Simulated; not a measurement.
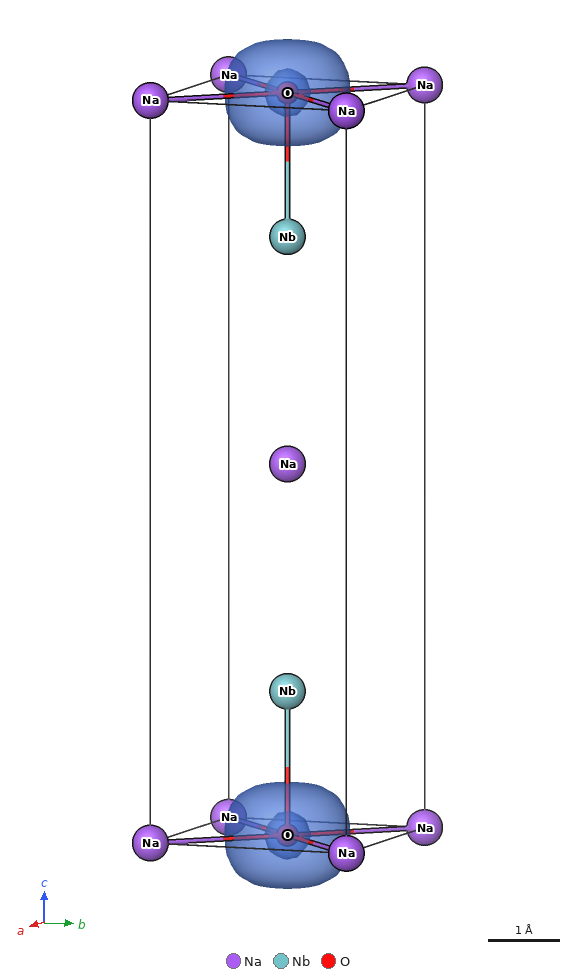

*Na2Nb2O. Isosurface of the electron localisation function at 0.65 (blue), seen slightly off an axis. Core shells and regions of very low density are left out. Sticks mark near contacts.*

Space group P4/mmm; a structure generated by program, which may or may not match a known phase.

Theory: DFT PBE, scalar-relativistic, plane waves, PAW.

Input

```
crystal:
  lattice:
    - [3.007469617, 0.0, 0.0]
    - [0.0, 3.007469617, 0.0]
    - [0.0, 0.0, 10.6165875497]
  atoms:
    - { symbol: Na, position: [0.0, 0.0, 0.0] }
    - { symbol: Na, position: [0.5, 0.5, 0.5] }
    - { symbol: Nb, position: [0.5, 0.5, 0.8069805073] }
    - { symbol: Nb, position: [0.5, 0.5, 0.1930194927] }
    - { symbol: O, position: [0.5, 0.5, 0.0] }
basis:
  ecutwfc: 420
kpoints:
  mp_grid: { grid: [12, 12, 4] }
hamiltonian:
  xc: pbe
scf:
  occupations: { method: gaussian, width: 0.1 }
output:
  forces: true
  stress: true
  eigenvalues: true
  write_density: true
  write_potential: true
  elf: true
  volumetric_format: npy
relax:
  adjacent_minimum: "off"
  f_tol: 0.01
  max_steps: 80
  cell: { stress_tol: 0.05 }
```

Launched as:

```sh
dft run input.yaml --threads 1 --pin off --max-ram 2560MiB --backend cpu --events-out ev --progress --plain --runs-dir out
```

Below, planes, directions and counts refer to the conventional cell (a = 3.00 Å, b = 3.00 Å, c = 10.64 Å, α = 90.00°, β = 90.00°, γ = 90.00°).

The fields are those of the run's last geometry, not of the input's.

Q: What do the ELF domains correspond to?

A: The ELF exceeds this value in one region wrapped around O (its valence shell), counted in one cell of 5 atoms. Regions shared between cells count once.

Values along some short contacts:
Nb–O (2.06 Å): the ELF peaks at about 0.80 in the valence shell of O, 0.6 Å from its nucleus, and drops to about 0.20 between the two atoms (no localised pair shows between them). Na–O (2.12 Å): the ELF peaks at about 0.80 in the valence shell of O, 0.6 Å from its nucleus, and is about 0.10 at the midpoint; no localised pair shows between them.

Run time: the PBE cell relaxation behind this (5 atoms in its input) needed 2.2 min of wall time on one thread of Intel Xeon at 2.5 GHz (Skylake/Cascade Lake), with a peak memory of 0.52 GiB. The host was shared, and the program was a development build.
